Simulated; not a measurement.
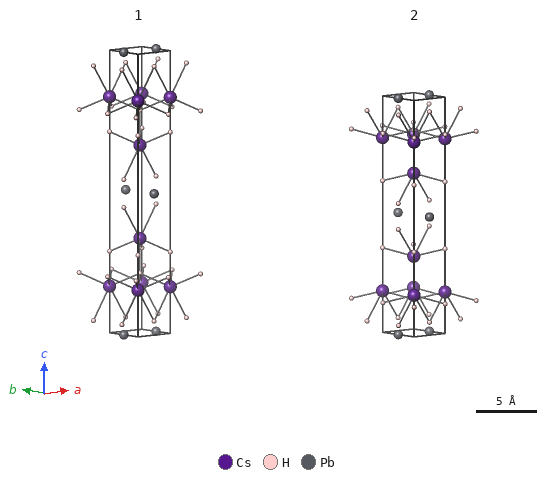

Two geometries of a crystal of Cs2H4Pb (built on the Mn2B4Mo-71 type type), drawn at one scale. One is the start of a relaxation, the other its converged end. A ball-and-stick model of the conventional cell (2 times the calculation's cell), seen from a free direction. Lengths and directions refer to the drawn axes.

Method: DFT, r2SCAN+rVV10, plane waves, PAW. Set-up: plane-wave cutoff 500 eV; k-point mesh 8 × 8 × 8; occupations fermi dirac; smearing width 0.03 eV; no spin polarisation; cell and atoms relaxed; force threshold 0.01 eV/Å; at most 120 steps.

Question: Which of the two is the end point?

Answer: Structure 1 is the relaxed one. The largest moves relative to the cell, 1.66 Å, are those of H atoms. By element the largest moves are H 1.66 Å, Cs 0.26 Å. Pb stays in place. The drawn cell changes as follows: a 3.420 → 3.560 Å (+4.1 %), b 4.004 → 3.624 Å (−9.5 %), c 19.868 → 23.758 Å (+19.6 %); the volume changes by +12.6 %. Some distances before and after: Cs–H 3.624 → 2.934 Å, Cs–H 2.951 → 3.271 Å, Cs–Cs 3.420 → 3.560 Å, Cs–H 2.718 → 2.772 Å. Among the angles between lasting bonds that change: H–Cs–H 99.3° → 133.3°, H–Cs–H 55.5° → 89.2°, H–Cs–H 151.3° → 132.8°. The space group stays Immm (No. 71). The energy falls by 76.6 meV per atom in 16 accepted moves (20 points after the start). The largest force component goes from 0.11 to 0.0011 eV/Å. Pressure: 0.98 GPa at the start and 0.00 GPa at the end. The line search rejected the trial steps at points 1, 14 of the run, counted from 0. The SCF was repeated twice at an unchanged geometry on a basis and grid sized afresh for the cell, which shifted the energy by 0.9 meV per atom at most. Cost: 4.8 min on 4 threads of Arm Neoverse V2 (shared host), peak memory 1.1 GiB.
